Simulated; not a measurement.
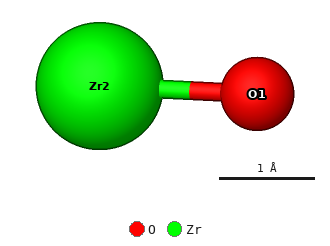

**Figure 1.** The structure as given in the input (ball-and-stick view, seen at a tilt; atoms are numbered from 1 in the order of the input). Sticks mark near contacts.

# Run report: ZrO, energy and gradient calculation

ZrO, SMILES [O][Zr], computed with HF/def2-SVP, RHF, core potentials def2-SVP.

Figures and captions count atoms from 1; the log counts them from 0 in places.

Input
```yaml
crystal:
  periodic: [false, false, false]
  atoms:
    - symbol: O
      position_ang: [0.000000, 0.000000, 0.000000]
    - symbol: Zr
      position_ang: [0.000000, 0.000000, 1.711600]
basis:
  gaussian:
    orbitals: def2-SVP
hamiltonian:
  xc: hf
accuracy: high
output: {forces: true, orbitals: {seedname: orbitals}}
```

Launch command:
```bash
dft run job.yaml --threads 1 --pin off --max-ram 2610MiB --events-out events.jsonl --progress --plain --runs-dir runs
```

The program's output
```
Functional definition: HF
  name "HF"
  exchange = exact_x
  correlation = 0
859 factors; integrals over basis functions are off by at most 3.1e-9 eV
mean field evaluation 1: about -3291.8841 eV, gradient 6.0e1 eV
mean field evaluation 2: about -3291.8907 eV, gradient 6.0e1 eV
mean field evaluation 4: about -3300.1334 eV, gradient 3.1e0 eV
mean field evaluation 8: about -3300.1874 eV, gradient 9.0e-4 eV
mean field evaluation 16: about -3293.0561 eV, gradient 5.7e0 eV
mean field evaluation 32: about -3300.1874 eV, gradient 5.5e-8 eV
mean field -3300.18738397 eV, -121.2796494137 hartree, gradient 5.5e-8 eV, S^2 0.000000; 0 other end points of the search recorded, 0 dependent functions left out
the calculation of the forces begins
reference -3300.18738397 eV, -121.2796494137 hartree; 10, 10 occupied and 35, 35 virtual orbitals, 859 factors
Total energy: -3300.18738397 eV, -121.2796494137 hartree
Atom 0 at     0.000000     0.000000     0.000000 Å, force     0.000000     0.000000     1.185750 eV/Å
Atom 1 at     0.000000     0.000000     1.711600 Å, force    -0.000000    -0.000000    -1.185750 eV/Å
Dipole moment:    -0.000000     0.000000     0.647388 e Å
```

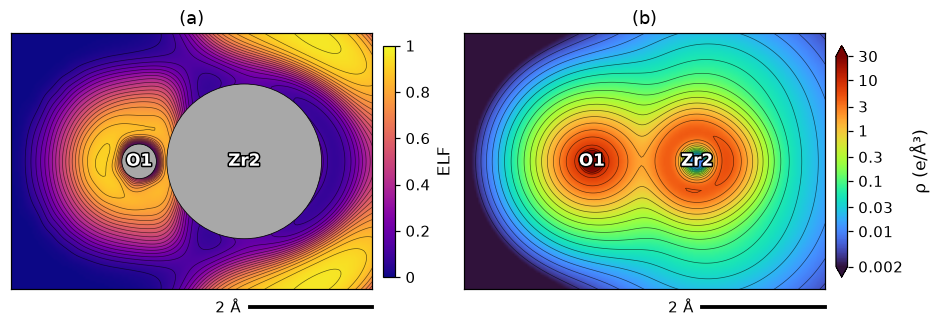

**Figure 2.** (a) electron localisation function; (b) electron density on a plane that holds the molecular axis. Grey discs, where drawn, cover atomic cores. The section cuts through O and Zr sites. Zr–O (1.71 Å): ρ is about 1.7 e/Å³ halfway; the ELF peaks at about 0.85 in the valence shell of O, 0.5 Å from its nucleus, and drops to about 0.40 between the two atoms.

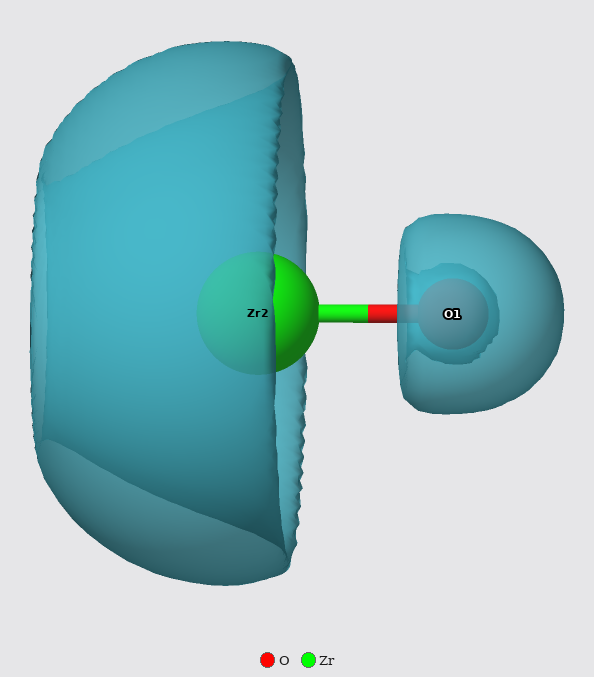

**Figure 3.** Isosurface of the electron localisation function at 0.75 (cyan), seen from the side. Only the valence region is drawn (cores and ρ < 0.01 e/Å³ removed). Along the contacts the grid gives the following. Zr–O (1.71 Å): the ELF peaks at about 0.85 in the valence shell of O, 0.5 Å from its nucleus, and drops to about 0.40 between the two atoms.

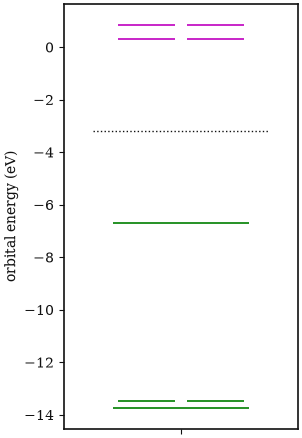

**Figure 4.** Orbital energies near the frontier; the dotted line parts filled from empty levels, and levels within 0.02 eV of each other stand side by side. Highest filled −6.71 eV, lowest empty 0.32 eV, 7.03 eV apart.

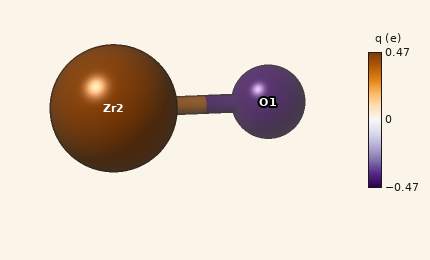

**Figure 5.** Mulliken charges, as the colour of each atom (ball-and-stick view, seen at a tilt; atoms are numbered from 1 in the order of the input). By element: O −0.45 and Zr +0.45 e.

Key numbers

- outcome: converged
- total energy: −121.279649 hartree
- basis functions: 45
- largest force: 1.186 eV/Å
- SCF solution under orbital rotations: stable
- HOMO: −6.71 eV
- LUMO: 0.32 eV
- dipole moment: 3.11 D
- hardware: 1 thread of Intel Xeon @ 2.90GHz (Ice Lake), 128 GiB of memory available, shared host
- wall time: 0.87 s
- peak memory: 0.12 GiB
